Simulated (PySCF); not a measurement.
# C₇H₁₁N: a tour of settings

Aim: see how C₇H₁₁N (`C=C(C#N)[C@H](C)CC`) answers to the choice of functional, basis, grid and SCF options.

Programs: PySCF 2.14.0, with density-fitted response routines of our own. Each step states its level of theory. These are calculated values for one molecule in the gas phase, unless marked as measured. Atoms count from 0, in the outputs and in this text.

## Step 1: The molecule as given

19 atoms, charge 0, multiplicity 1; geometry from: GFN2-xTB.

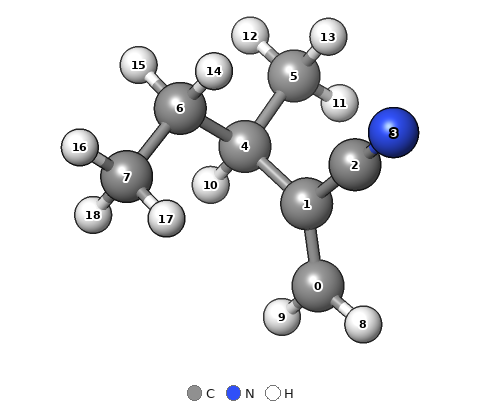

As it starts; carbon grey, nitrogen blue, hydrogen white, atoms numbered.

## Step 2: Nuclear shieldings: PBE0/pcSseg-1

The job: settings as JSON, then the geometry in Å.

```
{"job": {"kind": "nmr", "xc": "PBE0", "basis": "pcSseg-1"}, "charge": 0, "multiplicity": 1}
C     -1.222371     1.950535     0.042090
C     -0.751874     0.782355     0.472918
C     -0.586050     0.557532     1.861788
N     -0.444761     0.365881     2.983464
C     -0.375218    -0.368810    -0.425657
C     -1.286684    -1.563622    -0.134924
C      1.098186    -0.748837    -0.226684
C      2.041432     0.394051    -0.581988
H     -1.487746     2.744519     0.720400
H     -1.354775     2.144113    -1.009494
H     -0.521194    -0.051580    -1.464332
H     -2.330813    -1.292102    -0.279368
H     -1.047157    -2.388402    -0.802376
H     -1.156031    -1.899673     0.892076
H      1.256963    -1.043356     0.813351
H      1.320467    -1.613313    -0.856138
H      3.075769     0.078902    -0.470522
H      1.873728     1.249168     0.069427
H      1.888325     0.711888    -1.611492
```

With the program's defaults for keys left out, this is: GIAO PBE0/pcSseg-1 NMR shielding, non-relativistic, gas phase.

Command:

```bash
OMP_NUM_THREADS=1 python probes_run.py task.json out
```

The driver reads the jobs from task.json and runs them one after another.

Log:

```text
coarse grid: 15488 points
cycle   1  E = -327.5330269789  dE =  8.874e-01  |g| = 5.027e-01  |ddm| = 3.866e+00
cycle   2  E = -327.4319628019  dE =  1.011e-01  |g| = 8.597e-01  |ddm| = 1.169e+00
cycle   3  E = -327.5893365355  dE = -1.574e-01  |g| = 2.031e-01  |ddm| = 7.877e-01
cycle   4  E = -327.5986365873  dE = -9.300e-03  |g| = 3.806e-02  |ddm| = 1.793e-01
cycle   5  E = -327.5989525198  dE = -3.159e-04  |g| = 1.028e-02  |ddm| = 4.550e-02
cycle   6  E = -327.5989761799  dE = -2.366e-05  |g| = 3.098e-03  |ddm| = 1.162e-02
cycle   7  E = -327.5989783520  dE = -2.172e-06  |g| = 1.178e-03  |ddm| = 3.541e-03
final grid: 148544 points
cycle   8  E = -327.6473674311  dE = -4.999e-05  |g| = 8.495e-03  |ddm| = 3.995e-02
cycle   9  E = -327.6473640403  dE =  3.391e-06  |g| = 9.250e-03  |ddm| = 1.485e-02
cycle  10  E = -327.6473859822  dE = -2.194e-05  |g| = 9.121e-04  |ddm| = 7.870e-03
cycle  11  E = -327.6473861630  dE = -1.808e-07  |g| = 3.883e-04  |ddm| = 1.168e-03
cycle  12  E = -327.6473861932  dE = -3.020e-08  |g| = 1.579e-04  |ddm| = 3.728e-04
cycle  13  E = -327.6473861979  dE = -4.667e-09  |g| = 6.541e-05  |ddm| = 1.610e-04
cycle  14  E = -327.6473861988  dE = -9.331e-10  |g| = 1.301e-05  |ddm| = 5.996e-05
converged SCF energy = -327.6473861988

GIAO shielding tensors (ppm)
atom      isotropic    diamagn.    paramagn.     s11        s22        s33       span
  0 C       48.359     249.852    -201.493    -74.176     64.146    155.107    229.283
  1 C       49.393     263.118    -213.725    -69.169     72.053    145.296    214.465
  2 C       64.684     260.186    -195.502    -53.868    -44.591    292.511    346.379
  3 N      -52.798     341.722    -394.520   -206.254   -188.350    236.210    442.464
  4 C      138.277     244.699    -106.422    127.041    139.812    147.980     20.939
  5 C      162.952     247.190     -84.238    144.882    157.564    186.410     41.528
  6 C      155.360     249.408     -94.049    144.193    150.174    171.712     27.519
  7 C      171.795     247.653     -75.858    160.707    169.105    185.573     24.866
  8 H       25.537      28.684      -3.148     21.379     24.647     30.585      9.206
  9 H       25.629      31.251      -5.622     21.370     25.071     30.446      9.076
 10 H       29.687      34.263      -4.575     27.223     28.299     33.539      6.316
 11 H       30.565      29.784       0.781     26.339     28.038     37.318     10.979
 12 H       30.539      30.165       0.374     26.198     28.149     37.270     11.072
 13 H       30.180      30.719      -0.538     26.415     29.433     34.693      8.278
 14 H       30.077      33.042      -2.965     26.723     29.476     34.032      7.309
 15 H       30.331      32.210      -1.879     25.153     29.939     35.899     10.746
 16 H       30.535      28.715       1.820     25.836     27.490     38.280     12.444
 17 H       30.686      31.183      -0.497     25.831     30.905     35.323      9.492
 18 H       31.132      30.676       0.456     26.924     28.924     37.547     10.623
```

Wall time 29 s (1 thread of Intel Xeon Platinum 8488C, shared host); peak memory 0.92 GiB.

The references, computed at this level on geometries of the same kind, shield at (ppm): ¹H TMS 31.72, ¹³C TMS 186.9, ¹⁵N NH3 267.7. Their shielding less the atom's gives the shift. The references are single molecules in the gas phase, so shifts against H2O, NH3, PH3, H3PO4 or CFCl3 are not on the usual liquid scales and can be off by tens of ppm. Atoms listed in one row are averaged.

| atoms | environment | σ (ppm) | δ (ppm) | δ scaled to CDCl3 |
| --- | --- | --- | --- | --- |
| C0 | terminal =CH2 carbon | 48.4 | 138.6 | 133.3 |
| C1 | fully substituted alkene carbon | 49.4 | 137.5 | 132.3 |
| C2 | nitrile carbon | 64.7 | 122.2 | 117.4 |
| C4 | allylic sp3 CH | 138.3 | 48.6 | 45.6 |
| C6 | sp3 CH2 | 155.4 | 31.6 | 28.9 |
| C5 | methyl carbon | 163.0 | 24.0 | 21.5 |
| C7 | methyl carbon | 171.8 | 15.1 | 12.9 |
| H8 | hydrogen on a terminal =CH2 carbon | 25.54 | 6.18 | 5.93 |
| H9 | hydrogen on a terminal =CH2 carbon | 25.63 | 6.09 | 5.84 |
| H10 | hydrogen on an allylic sp3 CH | 29.69 | 2.03 | 2.02 |
| H14 | hydrogen on an sp3 CH2 | 30.08 | 1.64 | 1.65 |
| H15 | hydrogen on an sp3 CH2 | 30.33 | 1.39 | 1.41 |
| H11, H12, H13 | hydrogen on a methyl carbon | 30.43 | 1.29 | 1.32 |
| H16, H17, H18 | hydrogen on a methyl carbon | 30.78 | 0.93 | 0.98 |
| N3 | nitrile nitrogen | -52.8 | 320.5 | – |

The scaled column applies a straight-line fit of computed shieldings to shifts measured in CDCl3 (root-mean-square error 0.16 ppm for H, 1.9 ppm for C).

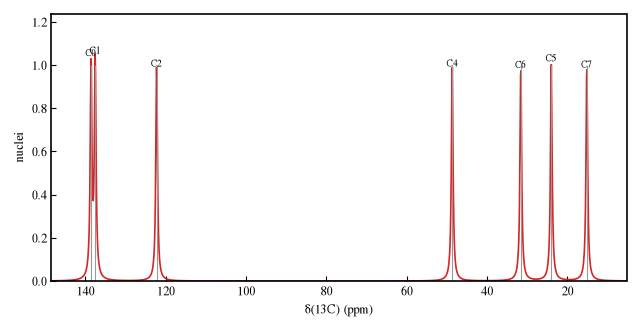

¹³C lines at the computed shifts, without couplings. Lines are broadened to a width of 0.49 ppm (Lorentzian).

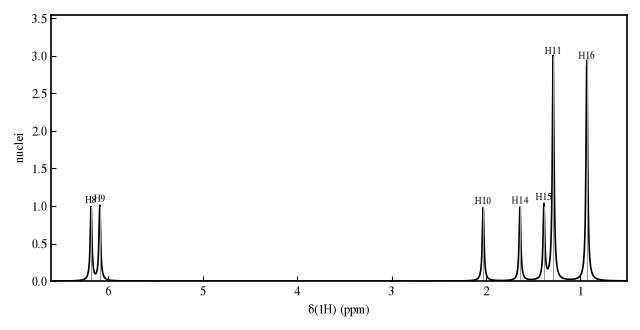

¹H lines at the computed shifts, without couplings. Lines are broadened to a width of 0.02 ppm (Lorentzian).

The run also stored atomic charges by several schemes (e):

| atoms | Mulliken | IAO | Hirshfeld | ESP fit |
| --- | --- | --- | --- | --- |
| C0 | 0.02 | -0.28 | -0.06 | -0.37 |
| C1 | -0.35 | -0.03 | 0.03 | -0.16 |
| C2 | 0.17 | 0.14 | 0.09 | 0.48 |
| N3 | -0.24 | -0.24 | -0.22 | -0.49 |
| C4 | -0.27 | -0.09 | -0.01 | 0.28 |
| C5 | -0.18 | -0.42 | -0.12 | -0.68 |
| C6 | -0.23 | -0.25 | -0.07 | -0.03 |
| C7 | -0.25 | -0.42 | -0.12 | -0.29 |

Hirshfeld charges:

C0 -0.06; C1 0.03; C2 0.09; N3 -0.22; C4 -0.01; C5 -0.12; C6 -0.07; C7 -0.12; H8 0.06; H9 0.06; H10 0.04; H11 0.04; H12 0.05; H13 0.04; H14 0.04; H15 0.04; H16 0.04; H17 0.03; H18 0.04

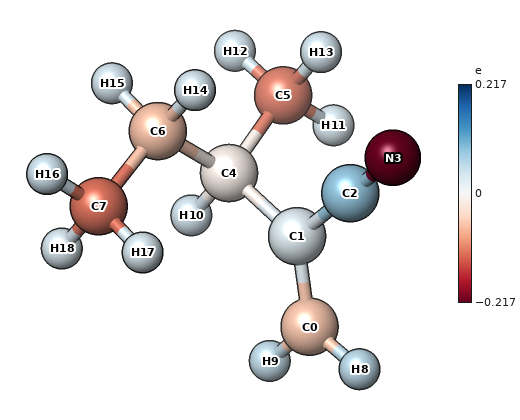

Hirshfeld charges, as colours on the atoms.

Mayer bond orders: C0–C1 1.94, C1–C2 1.00, C2–N3 3.00, C1–C4 0.98, C4–C5 1.03, C4–C6 1.00, C6–C7 1.06.

## Step 3: Ultraviolet spectrum: PBE0/def2-SVPD

Same as in step 2 but for these lines:

```diff
@@ -1,2 +1,2 @@
-{"job": {"kind": "nmr", "xc": "PBE0", "basis": "pcSseg-1"}, "charge": 0, "multiplicity": 1}
+{"job": {"kind": "uv", "xc": "PBE0", "basis": "def2-SVPD", "nstates": 6, "ntriplets": 2}, "charge": 0, "multiplicity": 1}
 C     -1.222371     1.950535     0.042090
```

Level: TDDFT PBE0/def2-SVPD, vertical, gas phase, core orbitals frozen in the response.

Log:

```text
coarse grid: 15488 points
cycle   1  E = -327.3547947857  dE =  8.166e-01  |g| = 4.831e-01  |ddm| = 8.112e+00
cycle   2  E = -327.2549989876  dE =  9.980e-02  |g| = 8.399e-01  |ddm| = 2.240e+00
cycle   3  E = -327.4082209769  dE = -1.532e-01  |g| = 1.938e-01  |ddm| = 1.411e+00
cycle   4  E = -327.4168986048  dE = -8.678e-03  |g| = 3.712e-02  |ddm| = 3.317e-01
cycle   5  E = -327.4172080129  dE = -3.094e-04  |g| = 1.010e-02  |ddm| = 9.222e-02
cycle   6  E = -327.4172320981  dE = -2.409e-05  |g| = 2.960e-03  |ddm| = 2.894e-02
cycle   7  E = -327.4172341522  dE = -2.054e-06  |g| = 1.062e-03  |ddm| = 6.424e-03
final grid: 148544 points
cycle   8  E = -327.4647052554  dE = -5.881e-05  |g| = 8.115e-03  |ddm| = 3.068e-01
cycle   9  E = -327.4647023616  dE =  2.894e-06  |g| = 8.786e-03  |ddm| = 4.562e-02
cycle  10  E = -327.4647227456  dE = -2.038e-05  |g| = 7.982e-04  |ddm| = 1.820e-02
cycle  11  E = -327.4647228875  dE = -1.420e-07  |g| = 3.680e-04  |ddm| = 2.533e-03
cycle  12  E = -327.4647229145  dE = -2.699e-08  |g| = 1.645e-04  |ddm| = 8.333e-04
cycle  13  E = -327.4647229199  dE = -5.415e-09  |g| = 6.080e-05  |ddm| = 3.193e-04
cycle  14  E = -327.4647229207  dE = -8.076e-10  |g| = 1.509e-05  |ddm| = 1.266e-04
converged SCF energy = -327.4647229207

Static polarisability (au): isotropic 87.132, principal 78.270 87.272 95.854

Singlet excitations
state   eV       nm        f      main configurations
  1   6.2636    197.9   0.28157   H->L 0.92
  2   6.3875    194.1   0.00133   H-1->L 0.70, H-2->L 0.16, H-4->L 0.10
  3   7.0148    176.7   0.01231   H-2->L 0.43, H-1->L 0.27, H-4->L 0.18
  4   7.0841    175.0   0.00373   H-3->L 0.54, H-2->L 0.19, H-5->L 0.14
  5   7.1397    173.7   0.00362   H->L+2 0.73, H-3->L 0.13
  6   7.2233    171.6   0.00944   H-4->L 0.54, H-3->L 0.20, H-2->L 0.15

Triplet excitations (Tamm-Dancoff, eV): 3.6978 5.9939
```

Wall time 45 s (1 thread of Intel Xeon Platinum 8488C, shared host); peak memory 0.96 GiB.

The orbitals next to the gap, with their largest atomic shares:

| orbital | eV | atoms |
| --- | --- | --- |
| HOMO−3 | -9.72 | C6 24 %, C7 15 %, H14 12 % |
| HOMO−2 | -9.64 | N3 15 %, C4 14 %, C6 14 % |
| HOMO−1 | -9.42 | N3 18 %, C4 15 %, C6 13 % |
| HOMO | -8.03 | C0 31 %, C1 24 %, N3 16 % |
| LUMO | -1.39 | C0 32 %, C1 24 %, N3 16 % |
| LUMO+1 | 0.60 | C0 15 %, C7 10 %, H10 10 % |
| LUMO+2 | 0.80 | N3 30 %, C2 23 %, C0 10 % |

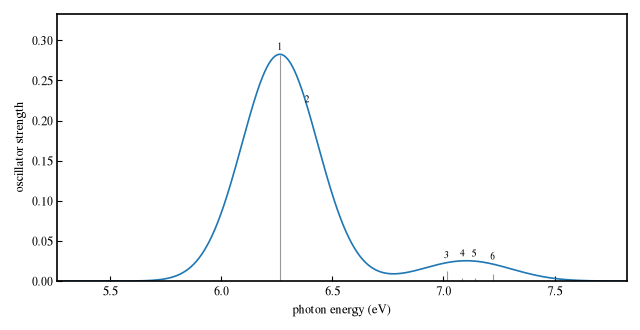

Absorption spectrum from the 6 singlet states computed; above the last one it falls off for lack of states. Lines are broadened to a width of 0.40 eV (Gaussian).

Ground-state properties from the same run:

| property | computed |
| --- | --- |
| dipole moment (D) | 3.93 |
| polarisability (Å³) | 12.91 |
| HOMO–LUMO gap (eV) | 6.65 |
| −ε(HOMO) (eV) | 8.03 |

## Step 4: Excited states and response: PBE0/def2-SVPD

Same as in step 3 but for these lines:

```diff
@@ -1,2 +1,2 @@
-{"job": {"kind": "uv", "xc": "PBE0", "basis": "def2-SVPD", "nstates": 6, "ntriplets": 2}, "charge": 0, "multiplicity": 1}
+{"job": {"kind": "uv", "xc": "PBE0", "basis": "def2-SVPD", "nstates": 3, "ntriplets": 0, "tda": false, "scf": {"conv": 1e-06}}, "charge": 0, "multiplicity": 1}
 C     -1.222371     1.950535     0.042090
```

Method: TDDFT PBE0/def2-SVPD, vertical, gas phase, core orbitals frozen in the response.

Log:

```text
final grid: 148544 points
cycle   1  E = -327.4037042864  dE =  8.195e-01  |g| = 4.770e-01  |ddm| = 8.193e+00
cycle   2  E = -327.3045296153  dE =  9.917e-02  |g| = 8.340e-01  |ddm| = 2.231e+00
cycle   3  E = -327.4561197592  dE = -1.516e-01  |g| = 1.889e-01  |ddm| = 1.410e+00
cycle   4  E = -327.4643927885  dE = -8.273e-03  |g| = 3.672e-02  |ddm| = 3.270e-01
cycle   5  E = -327.4646972692  dE = -3.045e-04  |g| = 9.946e-03  |ddm| = 9.175e-02
cycle   6  E = -327.4647205849  dE = -2.332e-05  |g| = 2.935e-03  |ddm| = 2.879e-02
cycle   7  E = -327.4647226182  dE = -2.033e-06  |g| = 1.048e-03  |ddm| = 6.374e-03
cycle   8  E = -327.4647229081  dE = -2.900e-07  |g| = 2.244e-04  |ddm| = 2.687e-03
converged SCF energy = -327.4647229081

Static polarisability (au): isotropic 87.132, principal 78.269 87.273 95.855

Singlet excitations
state   eV       nm        f      main configurations
  1   6.2636    197.9   0.28159   H->L 0.92
  2   6.3875    194.1   0.00132   H-1->L 0.70, H-2->L 0.16, H-4->L 0.10
  3   7.0146    176.8   0.01231   H-2->L 0.43, H-1->L 0.28, H-4->L 0.18
```

Run time: 35 s. Hardware: 1 thread of Intel Xeon Platinum 8488C, shared host; peak memory 0.96 GiB.

Key values: HOMO -8.03 eV, LUMO -1.39 eV; lowest singlet 6.26 eV.

(Part 1 of 2 ends here.)
